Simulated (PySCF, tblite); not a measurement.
# CH2S: deprotonation

Aim: compute the deprotonation of CH2S (`C=S`).

Programs: tblite 0.8.0 and PySCF 2.14.0, with routines of our own; each step states its level. All values are computed. Atoms count from 0.

### Step 1. The system as given

4 atoms, charge 0, multiplicity 1; geometry from: start built from the parent or by distance geometry.

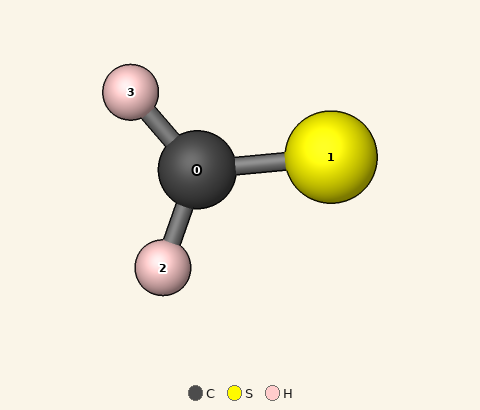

The starting geometry (carbon dark grey, sulfur yellow, hydrogen pink).

### Step 2. Optimising the geometry with GFN2-xTB

The job: settings as JSON, then the geometry in Å.

```
{"job": {"kind": "relax", "xc": "GFN2-xTB", "basis": "xTB"}, "charge": 0, "multiplicity": 1}
C     -0.073000    -0.012900    -0.190700
S      1.289300    -0.142200    -0.550500
H     -0.576000     0.870300    -0.603000
H     -0.619800    -0.705600     0.426800
```

On the command line:

```bash
$ OMP_NUM_THREADS=1 python redox_run.py task.json out
```

This one command runs all jobs of the session in turn.

The program printed:

```text
step      E/eV     max force
  0    -171.49166   15.858
  1    -172.04766    7.131
  2    -172.57485    3.818
  3    -172.70590    2.273
  4    -172.75835    0.528
  5    -172.76791    0.430
  6    -172.78517    0.376
  7    -172.78751    0.185
  8    -172.78807    0.048
  9    -172.78813    0.024
 10    -172.78816    0.021
 11    -172.78818    0.019
 12    -172.78819    0.013
 13    -172.78820    0.005
```

Step by step:

```
step  energy from step 0 (eV)  largest force (eV/Å)
   0                   0.0000               15.8576
   1                  -0.5560                7.1315
   2                  -1.0832                3.8176
   3                  -1.2142                2.2726
   4                  -1.2667                0.5277
   5                  -1.2763                0.4299
   6                  -1.2935                0.3763
   7                  -1.2959                0.1847
   8                  -1.2964                0.0480
   9                  -1.2965                0.0239
  10                  -1.2965                0.0209
  11                  -1.2965                0.0190
  12                  -1.2965                0.0134
  13                  -1.2965                0.0047
```

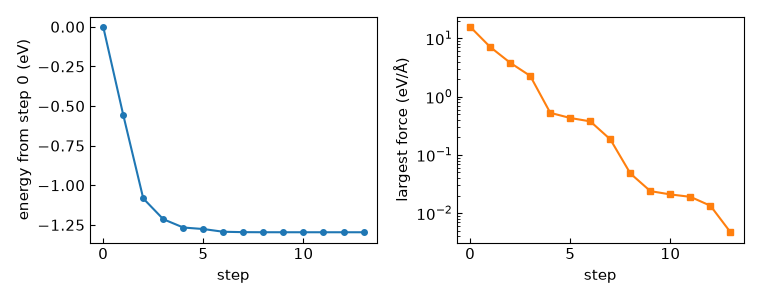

Energy and largest force along the relaxation.

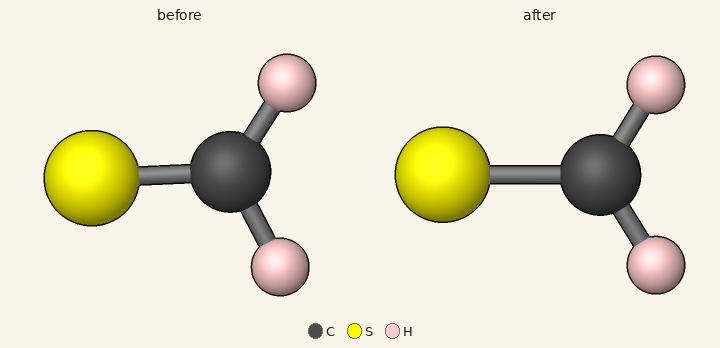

The geometry before (left) and after (right).

Close pairs (by a distance rule), those that changed most:

```
 bond  before (Å)  after (Å)  change (Å)
C0–S1       1.415      1.605      +0.190
C0–H2       1.097      1.082      -0.015
C0–H3       1.077      1.082      +0.005
```

The end geometry stands in the next job.

### Step 3. Vibrational analysis with GFN2-xTB

The job: settings as JSON, then the geometry in Å.

```
{"job": {"kind": "ir", "xc": "GFN2-xTB", "basis": "xTB"}, "charge": 0, "multiplicity": 1}
C     -0.108700     0.017755    -0.202577
S      1.440677    -0.191120    -0.566897
H     -0.667832     0.868240    -0.570629
H     -0.643676    -0.685329     0.422754
```

The program printed:

```text
mode    cm-1     km/mol
  1     889.6     10.54
  2     958.0      0.06
  3    1116.6      0.29
  4    1403.2      8.46
  5    3017.0      8.03
  6    3030.8      6.72
ZPE 62.296  H(298)-E 72.554  G(298)-E 3.674 kJ/mol  S 231.02 J/(mol K)
```

Hardware: 1 thread of AMD EPYC 7B13, shared host.

Which atoms move in the most intense modes:

```
cm⁻¹  km/mol                      atoms
 890    10.5  H2 38 %, H3 38 %, C0 23 %
 958     0.1  H2 41 %, H3 41 %, C0 16 %
1117     0.3           C0 54 %, S1 30 %
1403     8.5  H3 42 %, H2 42 %, C0 16 %
3017     8.0           H3 51 %, H2 46 %
3031     6.7  H2 47 %, H3 42 %, C0 10 %
```

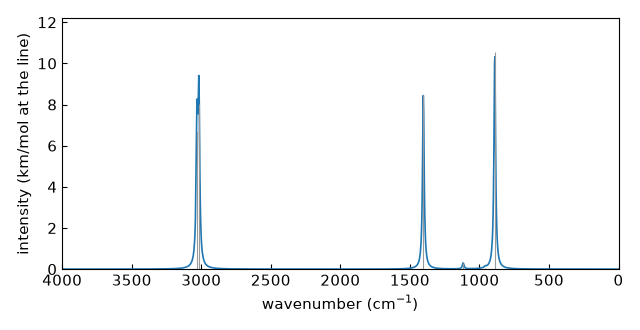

The infrared spectrum from these modes, unscaled. Lines are broadened to a width of 14 cm⁻¹ (Lorentzian).

### Step 4. Relaxing the molecule at PBE0-D3(BJ)/ma-def2-SVP

The job: settings as JSON, then the geometry in Å.

```
{"job": {"xc": "PBE0", "basis": "ma-def2-SVP", "d3": "d3bj", "grid": 1, "kind": "geom"}, "charge": 0, "multiplicity": 1}
C     -0.108700     0.017755    -0.202577
S      1.440677    -0.191120    -0.566897
H     -0.667832     0.868240    -0.570629
H     -0.643676    -0.685329     0.422754
```

The program printed:

```text
step   0  E = -437.12140345  max force = 0.010578
step   1  E = -437.12186240  max force = 0.002462
step   2  E = -437.12186851  max force = 0.000054
optimisation converged
```

Wall time 1.6 s (1 thread of AMD EPYC 7B13, shared host).

The steps of the relaxation:

```
step  energy from step 0 (eV)  largest force component (eV/Å)
   0                   0.0000                          0.5439
   1                  -0.0125                          0.1266
   2                  -0.0127                          0.0028
```

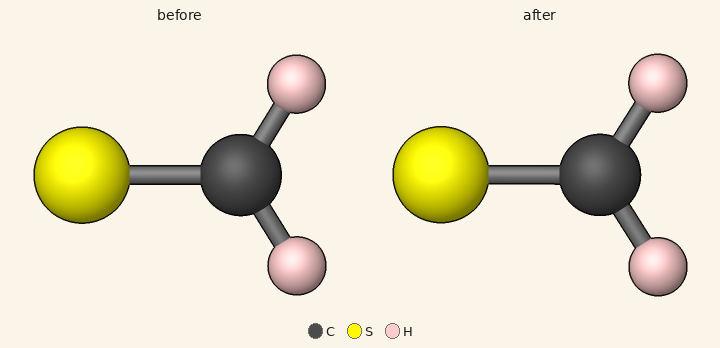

The geometry before (left) and after (right).

Distances of close pairs at the start and the end, largest changes first:

```
 bond  before (Å)  after (Å)  change (Å)
C0–H2       1.082      1.101      +0.018
C0–H3       1.082      1.101      +0.018
C0–S1       1.605      1.609      +0.003
```

The end geometry stands in the next job.

```
                         at the end point                  value
  point group (found at 0.08 Å tolerance)                    C2v
rotational constants (GHz, main isotopes)  288.9, 17.720, 16.696
                        dipole moment (D)                   1.85
```

### Step 5. Harmonic vibrations (CH2S): PBE0-D3(BJ)/ma-def2-SVP

The job: settings as JSON, then the geometry in Å.

```
{"job": {"xc": "PBE0", "basis": "ma-def2-SVP", "d3": "d3bj", "grid": 2, "kind": "hessian"}, "charge": 0, "multiplicity": 1}
C     -0.100015     0.016859    -0.204688
S      1.452509    -0.195374    -0.568340
H     -0.676394     0.878825    -0.573974
H     -0.655269    -0.690387     0.430193
```

The program printed:

```text
coarse grid: 3952 points
cycle   1  E = -437.0689082587  dE =  6.673e-02  |g| = 1.717e-01  |ddm| = 2.096e+00
cycle   2  E = -437.0427405152  dE =  2.617e-02  |g| = 3.488e-01  |ddm| = 6.577e-01
cycle   3  E = -437.0803208172  dE = -3.758e-02  |g| = 3.177e-02  |ddm| = 3.934e-01
cycle   4  E = -437.0805918158  dE = -2.710e-04  |g| = 1.227e-02  |ddm| = 5.092e-02
cycle   5  E = -437.0806334776  dE = -4.166e-05  |g| = 6.788e-04  |ddm| = 1.437e-02
cycle   6  E = -437.0806335821  dE = -1.045e-07  |g| = 3.735e-04  |ddm| = 1.458e-03
final grid: 33704 points
cycle   7  E = -437.1218626986  dE =  4.052e-06  |g| = 7.465e-03  |ddm| = 1.744e-02
cycle   8  E = -437.1218090466  dE =  5.365e-05  |g| = 1.526e-02  |ddm| = 2.194e-02
cycle   9  E = -437.1218785433  dE = -6.950e-05  |g| = 3.816e-04  |ddm| = 1.586e-02
cycle  10  E = -437.1218785966  dE = -5.330e-08  |g| = 4.380e-05  |ddm| = 6.413e-04
cycle  11  E = -437.1218785971  dE = -4.674e-10  |g| = 1.999e-05  |ddm| = 6.410e-05
cycle  12  E = -437.1218785972  dE = -1.326e-10  |g| = 3.933e-06  |ddm| = 3.483e-05
cycle  13  E = -437.1218785972  dE = -4.661e-12  |g| = 5.565e-07  |ddm| = 5.996e-06
converged SCF energy = -437.1218785972

mode    cm-1
  1     996.4
  2    1023.7
  3    1116.5
  4    1474.9
  5    3089.3
  6    3191.3
ZPE 65.149  H(298)-E 75.327  G(298)-E 6.501 kJ/mol  S 230.84 J/(mol K)
```

It took 6 s on 1 thread of AMD EPYC 7B13, shared host; peak memory 0.58 GiB.

Zero-point energy 65.15 kJ/mol (xTB gave 62.30).

### Step 6. Single point (CH2S): wB97X-D3(BJ)/ma-def2-TZVP

Geometry: PBE0-D3(BJ)/ma-def2-SVP.

The job: settings as JSON, then the geometry in Å.

```
{"job": {"kind": "sp", "xc": "wB97X", "basis": "ma-def2-TZVP", "d3": "d3bj", "grid": 2}, "charge": 0, "multiplicity": 1}
C     -0.100015     0.016859    -0.204688
S      1.452509    -0.195374    -0.568340
H     -0.676394     0.878825    -0.573974
H     -0.655269    -0.690387     0.430193
```

The program printed:

```text
coarse grid: 3952 points
cycle   1  E = -437.4696742087  dE =  7.794e-02  |g| = 3.572e-01  |ddm| = 1.410e+00
cycle   2  E = -437.4614654653  dE =  8.209e-03  |g| = 4.729e-01  |ddm| = 6.208e-01
cycle   3  E = -437.5155491550  dE = -5.408e-02  |g| = 3.646e-02  |ddm| = 2.964e-01
cycle   4  E = -437.5160642937  dE = -5.151e-04  |g| = 9.742e-03  |ddm| = 5.703e-02
cycle   5  E = -437.5161346310  dE = -7.034e-05  |g| = 3.860e-03  |ddm| = 2.358e-02
cycle   6  E = -437.5161445436  dE = -9.913e-06  |g| = 1.537e-03  |ddm| = 1.105e-02
final grid: 33704 points
cycle   7  E = -437.5167745560  dE = -1.139e-05  |g| = 3.074e-03  |ddm| = 1.357e-02
cycle   8  E = -437.5167743098  dE =  2.462e-07  |g| = 3.665e-03  |ddm| = 3.717e-03
cycle   9  E = -437.5167774287  dE = -3.119e-06  |g| = 2.624e-04  |ddm| = 2.299e-03
cycle  10  E = -437.5167774869  dE = -5.818e-08  |g| = 9.911e-05  |ddm| = 7.213e-04
cycle  11  E = -437.5167774944  dE = -7.589e-09  |g| = 1.859e-05  |ddm| = 3.069e-04
converged SCF energy = -437.5167774944
```

Run time: 0.81 s. Hardware: 1 thread of AMD EPYC 7B13, shared host.

### Step 7. Optimising the geometry with GFN2-xTB

This step treats CHS−, `[CH-]=S`.

The job: settings as JSON, then the geometry in Å.

```
{"job": {"kind": "relax", "xc": "GFN2-xTB", "basis": "xTB"}, "charge": -1, "multiplicity": 1}
C     -0.083800     0.010700    -0.210000
S      1.441800    -0.186700    -0.591400
H     -0.637800    -0.698000     0.433400
```

The program printed:

```text
step      E/eV     max force
  0    -162.70323    4.002
  1    -162.90705    1.364
  2    -162.95300    0.793
  3    -162.98587    0.609
  4    -162.99736    0.516
  5    -163.00528    0.278
  6    -163.00713    0.109
  7    -163.00733    0.022
  8    -163.00734    0.002
```

The steps of the relaxation:

```
step  energy from step 0 (eV)  largest force (eV/Å)
   0                   0.0000                4.0017
   1                  -0.2038                1.3643
   2                  -0.2498                0.7928
   3                  -0.2826                0.6088
   4                  -0.2941                0.5157
   5                  -0.3021                0.2784
   6                  -0.3039                0.1087
   7                  -0.3041                0.0218
   8                  -0.3041                0.0020
```

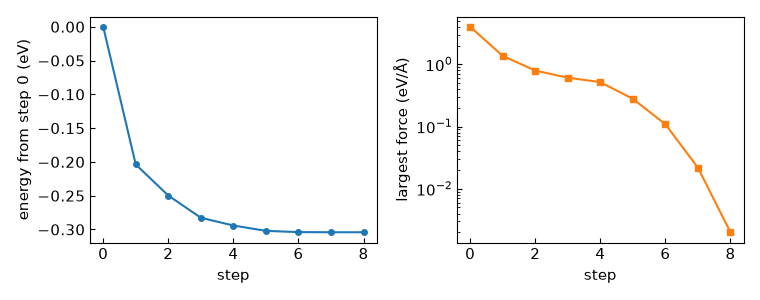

Energy and force, step by step.

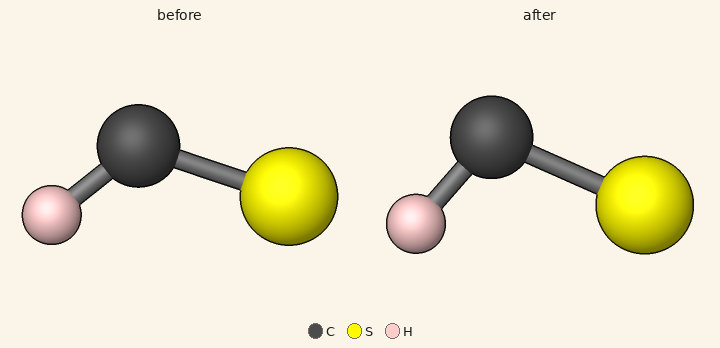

Before and after, at one scale.

Distances of close pairs at the start and the end, largest changes first:

```
 bond  before (Å)  after (Å)  change (Å)
C0–S1       1.585      1.672      +0.087
C0–H2       1.106      1.146      +0.040
```

The final coordinates are the input of the step that follows.

### Step 8. Vibrational analysis with GFN2-xTB

The job: settings as JSON, then the geometry in Å.

```
{"job": {"kind": "ir", "xc": "GFN2-xTB", "basis": "xTB"}, "charge": -1, "multiplicity": 1}
C     -0.163219     0.100245    -0.241352
S      1.443124    -0.236897    -0.559347
H     -0.559718    -0.737326     0.432757
```

The program printed:

```text
mode    cm-1     km/mol
  1     957.5      4.41
  2    1189.5      3.55
  3    2335.6    633.85
ZPE 26.812  H(298)-E 36.888  G(298)-E -32.672 kJ/mol  S 233.31 J/(mol K)
```

Which atoms move in the most intense modes:

```
cm⁻¹  km/mol             atoms
 958     4.4  C0 70 %, S1 29 %
1190     3.5           H2 89 %
2336   633.9           H2 93 %
```

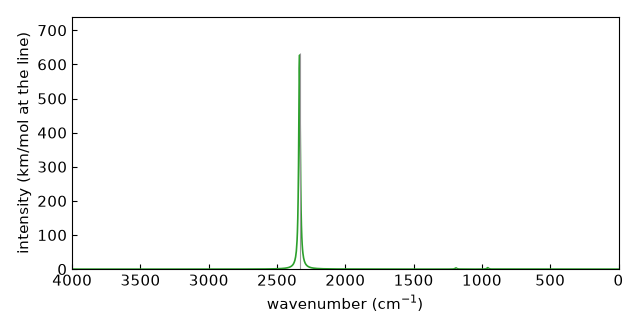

The infrared spectrum from these modes, unscaled. Lines are broadened to a width of 14 cm⁻¹ (Lorentzian).

### Step 9. Geometry optimisation at PBE0-D3(BJ)/ma-def2-SVP

This step treats CHS−, `[CH-]=S`.

The job: settings as JSON, then the geometry in Å.

```
{"job": {"xc": "PBE0", "basis": "ma-def2-SVP", "d3": "d3bj", "grid": 1, "kind": "geom"}, "charge": -1, "multiplicity": 1}
C     -0.163219     0.100245    -0.241352
S      1.443124    -0.236897    -0.559347
H     -0.559718    -0.737326     0.432757
```

The program printed:

```text
step   0  E = -436.49523626  max force = 0.007982
step   1  E = -436.49544422  max force = 0.003385
step   2  E = -436.49546153  max force = 0.000175
step   3  E = -436.49546184  max force = 0.000127
optimisation converged
```

Wall time 1.3 s (1 thread of AMD EPYC 7B13, shared host).

The steps of the relaxation:

```
step  energy from step 0 (eV)  largest force component (eV/Å)
   0                   0.0000                          0.4105
   1                  -0.0057                          0.1741
   2                  -0.0061                          0.0090
   3                  -0.0061                          0.0065
```

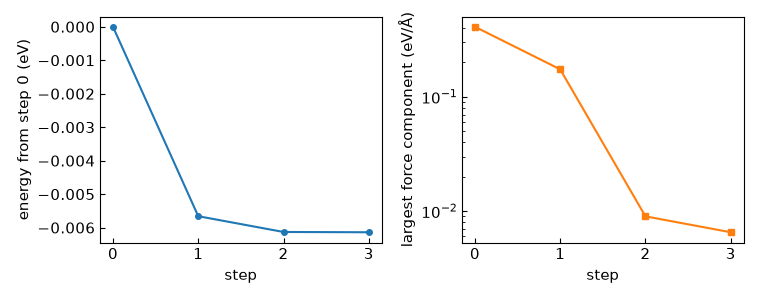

Energy and largest force along the relaxation.

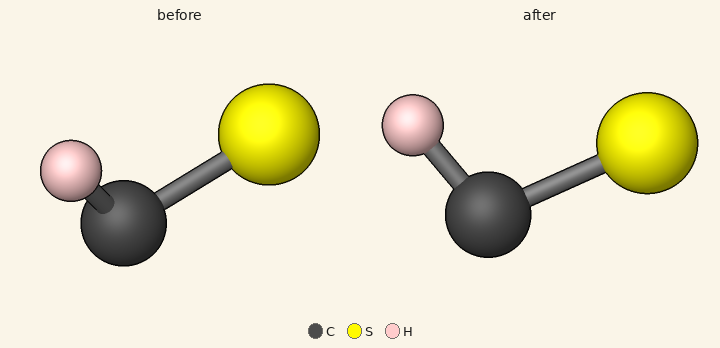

Before and after, at one scale.

Distances of close pairs at the start and the end, largest changes first:

```
 bond  before (Å)  after (Å)  change (Å)
C0–H2       1.146      1.128      -0.018
C0–S1       1.672      1.680      +0.009
```

The next job starts from the end point, and lists it.

```
                         at the end point                  value
  point group (found at 0.08 Å tolerance)                     Cs
rotational constants (GHz, main isotopes)  479.0, 18.682, 17.981
```

### Step 10. Harmonic vibrations (CHS−, [CH-]=S, multiplicity 1): PBE0-D3(BJ)/ma-def2-SVP

The job: settings as JSON, then the geometry in Å.

```
{"job": {"xc": "PBE0", "basis": "ma-def2-SVP", "d3": "d3bj", "grid": 2, "kind": "hessian"}, "charge": -1, "multiplicity": 1}
C     -0.254069    -0.050034    -0.315321
S      1.216645    -0.654693    -0.858645
H     -0.242380    -0.169221     0.805963
```

The program printed:

```text
coarse grid: 3336 points
cycle   1  E = -436.4168607915  dE = -2.820e-02  |g| = 2.727e-01  |ddm| = 1.964e+00
cycle   2  E = -436.4197294044  dE = -2.869e-03  |g| = 3.110e-01  |ddm| = 1.480e+00
cycle   3  E = -436.4533391072  dE = -3.361e-02  |g| = 1.760e-02  |ddm| = 6.443e-01
cycle   4  E = -436.4533153053  dE =  2.380e-05  |g| = 1.917e-02  |ddm| = 4.301e-02
cycle   5  E = -436.4534242105  dE = -1.089e-04  |g| = 4.978e-03  |ddm| = 2.596e-02
cycle   6  E = -436.4534326096  dE = -8.399e-06  |g| = 5.979e-04  |ddm| = 8.173e-03
final grid: 28328 points
cycle   7  E = -436.4954504999  dE =  3.645e-06  |g| = 6.377e-03  |ddm| = 1.704e-02
cycle   8  E = -436.4954104787  dE =  4.002e-05  |g| = 1.294e-02  |ddm| = 2.007e-02
cycle   9  E = -436.4954626318  dE = -5.215e-05  |g| = 7.344e-04  |ddm| = 1.415e-02
cycle  10  E = -436.4954628101  dE = -1.784e-07  |g| = 7.448e-05  |ddm| = 1.251e-03
cycle  11  E = -436.4954628124  dE = -2.224e-09  |g| = 1.761e-05  |ddm| = 1.861e-04
cycle  12  E = -436.4954628125  dE = -1.350e-10  |g| = 4.093e-06  |ddm| = 6.940e-05
cycle  13  E = -436.4954628125  dE = -9.550e-12  |g| = 8.126e-07  |ddm| = 1.816e-05
converged SCF energy = -436.4954628125

mode    cm-1
  1     941.7
  2    1109.1
  3    2766.4
ZPE 28.813  H(298)-E 38.913  G(298)-E -30.674 kJ/mol  S 233.40 J/(mol K)
```

Wall time 4 s (1 thread of AMD EPYC 7B13, shared host); peak memory 0.53 GiB.

Zero-point energy 28.81 kJ/mol (xTB gave 26.81).

### Step 11. Single point (CHS−, [CH-]=S, multiplicity 1): wB97X-D3(BJ)/ma-def2-TZVP

Geometry: PBE0-D3(BJ)/ma-def2-SVP.

The job: settings as JSON, then the geometry in Å.

```
{"job": {"kind": "sp", "xc": "wB97X", "basis": "ma-def2-TZVP", "d3": "d3bj", "grid": 2}, "charge": -1, "multiplicity": 1}
C     -0.254069    -0.050034    -0.315321
S      1.216645    -0.654693    -0.858645
H     -0.242380    -0.169221     0.805963
```

The program printed:

```text
coarse grid: 3336 points
cycle   1  E = -436.8429722104  dE = -9.968e-02  |g| = 3.066e-01  |ddm| = 1.424e+00
cycle   2  E = -436.8702365370  dE = -2.726e-02  |g| = 2.617e-01  |ddm| = 7.984e-01
cycle   3  E = -436.8862811029  dE = -1.604e-02  |g| = 4.956e-02  |ddm| = 2.428e-01
cycle   4  E = -436.8870599264  dE = -7.788e-04  |g| = 2.388e-02  |ddm| = 7.738e-02
cycle   5  E = -436.8873300082  dE = -2.701e-04  |g| = 7.575e-03  |ddm| = 5.117e-02
cycle   6  E = -436.8874028399  dE = -7.283e-05  |g| = 2.334e-03  |ddm| = 4.148e-02
cycle   7  E = -436.8874171075  dE = -1.427e-05  |g| = 7.784e-04  |ddm| = 2.678e-02
cycle   8  E = -436.8874191572  dE = -2.050e-06  |g| = 2.541e-04  |ddm| = 1.328e-02
final grid: 28328 points
cycle   9  E = -436.8886612058  dE = -8.155e-06  |g| = 2.340e-03  |ddm| = 1.296e-02
cycle  10  E = -436.8886611199  dE =  8.588e-08  |g| = 2.510e-03  |ddm| = 3.500e-03
cycle  11  E = -436.8886626309  dE = -1.511e-06  |g| = 1.977e-04  |ddm| = 1.935e-03
cycle  12  E = -436.8886626584  dE = -2.751e-08  |g| = 1.064e-04  |ddm| = 7.720e-04
cycle  13  E = -436.8886626694  dE = -1.092e-08  |g| = 3.421e-05  |ddm| = 5.477e-04
cycle  14  E = -436.8886626732  dE = -3.870e-09  |g| = 9.035e-06  |ddm| = 5.535e-04
converged SCF energy = -436.8886626732
```

Run time: 0.72 s. Hardware: 1 thread of AMD EPYC 7B13, shared host.

### Step 12. Single point (CHS radical): wB97X-D3(BJ)/ma-def2-TZVP

Geometry: PBE0-D3(BJ)/ma-def2-SVP, that of another charge or spin state.

The job: settings as JSON, then the geometry in Å.

```
{"job": {"kind": "sp", "xc": "wB97X", "basis": "ma-def2-TZVP", "d3": "d3bj", "grid": 2}, "charge": 0, "multiplicity": 2}
C     -0.254069    -0.050034    -0.315321
S      1.216645    -0.654693    -0.858645
H     -0.242380    -0.169221     0.805963
```

The program printed:

```text
final grid: 28328 points
cycle   1  E = -436.8268313629  dE = -3.034e-02  |g| = 1.237e-01  |ddm| = 4.157e-01
cycle   2  E = -436.8286563178  dE = -1.825e-03  |g| = 1.015e-01  |ddm| = 1.635e-01
cycle   3  E = -436.8336729552  dE = -5.017e-03  |g| = 3.404e-02  |ddm| = 8.052e-02
cycle   4  E = -436.8342733484  dE = -6.004e-04  |g| = 4.705e-03  |ddm| = 2.449e-02
cycle   5  E = -436.8343158831  dE = -4.253e-05  |g| = 2.027e-03  |ddm| = 1.280e-02
cycle   6  E = -436.8343286505  dE = -1.277e-05  |g| = 1.119e-03  |ddm| = 5.473e-03
cycle   7  E = -436.8343365565  dE = -7.906e-06  |g| = 6.818e-04  |ddm| = 4.370e-03
cycle   8  E = -436.8343411215  dE = -4.565e-06  |g| = 3.895e-04  |ddm| = 4.174e-03
cycle   9  E = -436.8343425499  dE = -1.428e-06  |g| = 1.816e-04  |ddm| = 2.714e-03
cycle  10  E = -436.8343428127  dE = -2.627e-07  |g| = 1.086e-04  |ddm| = 1.040e-03
cycle  11  E = -436.8343429113  dE = -9.868e-08  |g| = 6.289e-05  |ddm| = 5.782e-04
cycle  12  E = -436.8343429436  dE = -3.223e-08  |g| = 4.135e-05  |ddm| = 3.167e-04
cycle  13  E = -436.8343429566  dE = -1.299e-08  |g| = 2.087e-05  |ddm| = 2.324e-04
cycle  14  E = -436.8343429587  dE = -2.101e-09  |g| = 8.741e-06  |ddm| = 9.761e-05
converged SCF energy = -436.8343429587
```

Run time: 1.7 s. Hardware: 1 thread of AMD EPYC 7B13, shared host.

### Step 13. Deprotonation: wB97X-D3(BJ)/ma-def2-TZVP

This step combines the energies above: geometries from PBE0-D3(BJ)/ma-def2-SVP, zero-point and thermal terms from PBE0-D3(BJ)/ma-def2-SVP.

The job: settings as JSON, then the geometry in Å.

```
{"job": {"kind": "ac", "geom": {"xc": "PBE0", "basis": "ma-def2-SVP", "d3": "d3bj", "grid": 1}, "hess": 1, "level": {"xc": "wB97X", "basis": "ma-def2-TZVP", "d3": "d3bj"}}, "charge": 0, "multiplicity": 1}
C     -0.100015     0.016859    -0.204688
S      1.452509    -0.195374    -0.568340
H     -0.676394     0.878825    -0.573974
H     -0.655269    -0.690387     0.430193
```

Output (the driver's rows laid out field by field):

```text
deprotonation site by site, wB97X-D3(BJ)/ma-def2-TZVP // PBE0-D3(BJ)/ma-def2-SVP

row 1
  formula                 CHS
  charge                  -1
  multiplicity            1
  smiles                  [CH-]=S
  kept                    yes
  pieces                  1
  point_group             Cs
  atom                    0
  element                 C
  electronic              1649.12
  enthalpy                1618.9
  free_energy             1585.65
  vertical_detachment_ev  1.478
  share_gas               1.0
```

Hardware: 1 thread of AMD EPYC 7B13, shared host.

Energy needed to remove a proton (kJ/mol, gas phase, 298 K for the thermal columns):

```
site  product  electronic  enthalpy  free energy
  C0  [CH-]=S      1649.1    1618.9       1585.7
```

(Continued in part 2 of 2.)
